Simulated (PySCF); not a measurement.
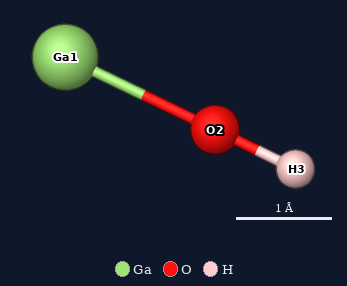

**Figure 1.** The structure as given in the input (ball-and-stick view, seen at an oblique angle; atoms are numbered from 1 in the order of the input). Sticks mark near contacts.

# Run report: GaHO, NMR shielding calculation

GaHO, computed with GIAO PBE0/aug-pcSseg-3 NMR shielding, non-relativistic, gas phase (PySCF 2.14.0).

The geometry comes from this level: PBE0-D3(BJ)/def2-TZVPD. Figures and captions count atoms from 1; the log counts them from 0 in places.

**The input**
```
{"job": {"kind": "nmr", "xc": "PBE0", "basis": "aug-pcSseg-3", "pop": true}, "charge": 0, "multiplicity": 1, "parts": [{"atoms": "0-0", "charge": 1, "multiplicity": 1}, {"atoms": "1-2", "charge": -1, "multiplicity": 1}]}
Ga    -0.059047     0.318464    -0.312196
O     -0.685901     1.738176    -1.184380
H     -1.026706     2.491586    -1.660217
```

The first line tells a small driver script what to run in PySCF; the rest is the geometry in Å.

Run as:
```bash
OMP_NUM_THREADS=1 python <driver script> task.json out
```

**Log**
```
coarse grid: 15072 points
cycle   1  E = -2000.2874630926  dE = -4.760e-01  |g| = 1.268e+00  |ddm| = 2.164e+00
cycle   2  E = -1998.8543821726  dE =  1.433e+00  |g| = 2.864e+00  |ddm| = 1.518e+00
cycle   3  E = -2000.4220363460  dE = -1.568e+00  |g| = 4.878e-01  |ddm| = 1.151e+00
cycle   4  E = -2000.4606907849  dE = -3.865e-02  |g| = 2.006e-01  |ddm| = 3.000e-01
cycle   5  E = -2000.4638382018  dE = -3.147e-03  |g| = 3.777e-02  |ddm| = 1.055e-01
cycle   6  E = -2000.4640517672  dE = -2.136e-04  |g| = 8.414e-03  |ddm| = 4.299e-02
cycle   7  E = -2000.4640650444  dE = -1.328e-05  |g| = 1.060e-03  |ddm| = 6.753e-03
cycle   8  E = -2000.4640652757  dE = -2.312e-07  |g| = 2.157e-04  |ddm| = 1.246e-03
final grid: 29872 points
cycle   9  E = -2000.4640455051  dE = -2.258e-07  |g| = 1.356e-04  |ddm| = 3.468e-03
cycle  10  E = -2000.4640455058  dE = -6.780e-10  |g| = 1.238e-04  |ddm| = 1.887e-04
cycle  11  E = -2000.4640455072  dE = -1.411e-09  |g| = 5.086e-05  |ddm| = 6.780e-05
cycle  12  E = -2000.4640455074  dE = -2.674e-10  |g| = 1.030e-05  |ddm| = 2.875e-05
converged SCF energy = -2000.4640455074

GIAO shielding tensors (ppm)
atom      isotropic    diamagn.    paramagn.     s11        s22        s33       span
  0 Ga    2042.484    2639.245    -596.760   1743.059   1743.064   2641.330    898.270
  1 O      207.817     381.448    -173.631    101.584    101.634    420.233    318.649
  2 H       29.227      29.300      -0.073     19.644     19.645     48.392     28.749

== part 1 alone, relaxed ==
coarse grid: 7416 points
cycle   1  E = -1924.3291164222  dE = -3.930e-01  |g| = 9.625e-01  |ddm| = 7.533e-01
cycle   2  E = -1924.2951210476  dE =  3.400e-02  |g| = 1.291e+00  |ddm| = 7.121e-01
cycle   3  E = -1924.3796630721  dE = -8.454e-02  |g| = 5.437e-02  |ddm| = 3.012e-01
cycle   4  E = -1924.3797743593  dE = -1.113e-04  |g| = 1.209e-02  |ddm| = 2.406e-02
cycle   5  E = -1924.3797824807  dE = -8.121e-06  |g| = 3.873e-04  |ddm| = 3.723e-03
final grid: 13296 points
cycle   6  E = -1924.3797618119  dE =  3.417e-09  |g| = 6.739e-04  |ddm| = 7.066e-04
cycle   7  E = -1924.3797617812  dE =  3.068e-08  |g| = 1.044e-03  |ddm| = 3.790e-04
cycle   8  E = -1924.3797618364  dE = -5.515e-08  |g| = 1.636e-05  |ddm| = 2.194e-04
cycle   9  E = -1924.3797618364  dE = -1.501e-11  |g| = 6.896e-07  |ddm| = 6.436e-06
converged SCF energy = -1924.3797618364

GIAO shielding tensors (ppm)
atom      isotropic    diamagn.    paramagn.     s11        s22        s33       span
  0 Ga    2633.023    2633.023      -0.000   2633.023   2633.023   2633.023      0.000

== part 2 alone, relaxed ==
coarse grid: 1712 points
cycle   1  E = -75.5208681855  dE =  4.109e-02  |g| = 1.031e+00  |ddm| = 6.224e-01
cycle   2  E = -70.8448538901  dE =  4.676e+00  |g| = 2.902e+00  |ddm| = 4.787e+02
cycle   3  E = -75.6831903319  dE = -4.838e+00  |g| = 5.081e-01  |ddm| = 4.786e+02
cycle   4  E = -75.7523636793  dE = -6.917e-02  |g| = 8.892e-02  |ddm| = 2.685e-01
cycle   5  E = -75.7535292256  dE = -1.166e-03  |g| = 5.128e-02  |ddm| = 7.179e-02
cycle   6  E = -75.7539764746  dE = -4.472e-04  |g| = 2.050e-02  |ddm| = 1.676e-02
cycle   7  E = -75.7540533958  dE = -7.692e-05  |g| = 6.197e-03  |ddm| = 7.211e-03
cycle   8  E = -75.7540609718  dE = -7.576e-06  |g| = 4.344e-04  |ddm| = 3.862e-03
final grid: 16584 points
cycle   9  E = -75.7521384045  dE = -4.053e-05  |g| = 4.209e-03  |ddm| = 5.910e-02
cycle  10  E = -75.7521255166  dE =  1.289e-05  |g| = 9.066e-03  |ddm| = 5.757e-03
cycle  11  E = -75.7521411474  dE = -1.563e-05  |g| = 6.248e-04  |ddm| = 4.368e-03
cycle  12  E = -75.7521412252  dE = -7.784e-08  |g| = 2.716e-05  |ddm| = 2.645e-04
cycle  13  E = -75.7521412254  dE = -2.078e-10  |g| = 7.137e-06  |ddm| = 3.871e-05
converged SCF energy = -75.7521412254

GIAO shielding tensors (ppm)
atom      isotropic    diamagn.    paramagn.     s11        s22        s33       span
  0 O      375.828     396.264     -20.436    358.336    358.339    410.810     52.474
  1 H       36.268      34.489       1.780     29.850     29.850     49.105     19.254
```

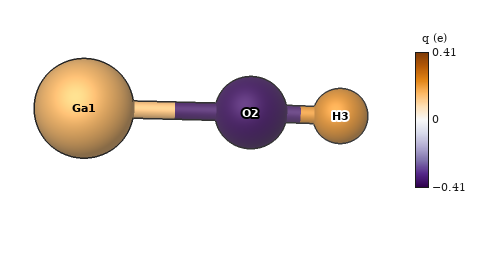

**Figure 2.** ESP-fitted charges, as the colour of each atom (ball-and-stick view, seen at a tilt; atoms are numbered from 1 in the order of the input). By element: Ga +0.15, O −0.39 and H +0.24 e.

**Key numbers**

```csv
quantity,value
outcome,converged
total energy,−2000.464046 hartree
HOMO,−7.47 eV
LUMO,−0.94 eV
dipole moment,0.06 D
"isotropic shielding, Ga",2042.5 ppm
"isotropic shielding, O",207.8 ppm
"isotropic shielding, H",29.2 ppm
hardware,"1 CPU thread, shared host"
wall time,47 s
peak memory,0.81 GiB
```

**Remarks**

Spin–orbit coupling is left out, which matters for the heavy atoms.

Hardware used: one thread of Arm Neoverse N1. The machine was shared with other jobs.
